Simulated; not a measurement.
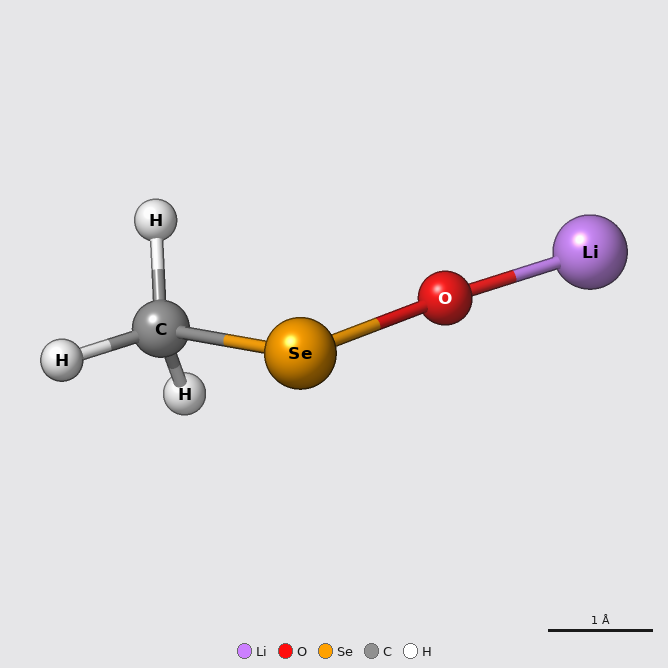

Rendered structure (ball-and-stick style).

The geometry was computed by an optimisation with PBE0-D4/def2-TZVP. No frequency run is at hand to confirm it as a minimum.

Give the formula.

CH3LiOSe, 7 atoms: 1 carbon, 3 hydrogen, 1 lithium, 1 oxygen and 1 selenium.

How many atoms are distinct by symmetry?

6: 1 Li, 1 O, 1 Se, 1 C, 2 H, 1 H.

Time and hardware: the PBE0-D4/def2-TZVP run behind this (7 atoms in its input) took 28 s (wall time) on 2 threads of Arm Neoverse V2. The host was shared with other jobs. The program was a development build.
